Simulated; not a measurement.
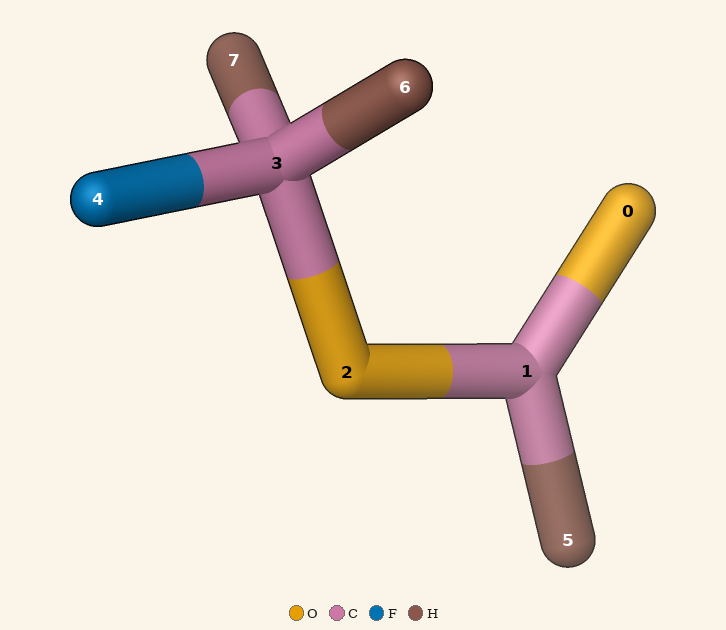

Starting geometry of the run. Atoms are numbered from 0, in the order of the input.

Input file:

```yaml
crystal:
  periodic: [false, false, false]
  atoms:
    - {symbol: O, position_ang: [0.561351, -0.695607, 1.563357]}
    - {symbol: C, position_ang: [0.375745, 0.425182, 1.190687]}
    - {symbol: O, position_ang: [-0.041530, 0.770526, -0.028021]}
    - {symbol: C, position_ang: [-0.266115, -0.310093, -0.912333]}
    - {symbol: F, position_ang: [-0.658794, 0.244782, -2.077600]}
    - {symbol: H, position_ang: [0.521610, 1.329725, 1.796698]}
    - {symbol: H, position_ang: [0.659924, -0.869120, -1.063806]}
    - {symbol: H, position_ang: [-1.059992, -0.952496, -0.524682]}
basis:
  gaussian: {orbitals: def2-SVP}
hamiltonian: {xc: {name: r2SCAN}, dispersion: d3bj}
md: {timestep: 1 fs, n_steps: 20, ensemble: nvt_langevin, temperature: 700, initial_velocities: maxwell_boltzmann, friction: 0.01, seed: 85}
```

It was started with:

```sh
dft run in.yaml --threads 2 --pin off --events-out ev --progress --plain --max-ram 4352MiB
```

Output (its end):

```
mean field -8921.89449875 eV, -327.8735753519 hartree, gradient 1.9e-5 eV, S^2 0.000000; 1 other end points of the search recorded, 0 dependent functions left out
the calculation of the forces begins
reference -8921.89450514 eV, -327.8735755868 hartree; 20, 20 occupied and 65, 65 virtual orbitals, 924 factors
md step    20: t =    20.00 fs  T =   426.8 K  F+E_penalty+E_count = -8921.92522894 eV  E_kin = 0.441315 eV  (28 SCF iters)
Total energy: -8921.92523533 eV, -327.8747049002 hartree
Atom 0 at     0.382276    -0.717472     1.569299 Å, force     0.455514     1.164511     0.439156 eV/Å
Atom 1 at     0.517021     0.429062     1.185069 Å, force    -0.097582    -1.212624    -0.251662 eV/Å
Atom 2 at     0.105163     0.813491    -0.011230 Å, force    -0.034385    -0.875858    -1.185532 eV/Å
Atom 3 at    -0.372062    -0.298717    -0.800146 Å, force    -0.646755     3.742228    -1.887415 eV/Å
Atom 4 at    -0.600079     0.283230    -2.051834 Å, force    -0.170407    -0.776040     1.336131 eV/Å
Atom 5 at     1.010908     1.318731     1.603925 Å, force     0.147753    -0.081994     1.001752 eV/Å
Atom 6 at     0.283491    -1.088080    -0.952896 Å, force     2.206215    -1.539685     0.063482 eV/Å
Atom 7 at    -1.241902    -0.677160    -0.344885 Å, force    -1.860352    -0.420537     0.484088 eV/Å
Dipole moment:     0.045115     0.051218     0.059307 e Å
```

Self-consistency was reached.

Timing: the run behind this (8 atoms in its input) took 50 s (wall time) on 2 threads of Arm Neoverse V1. The host was shared, so the time is rough. The program was a development build.
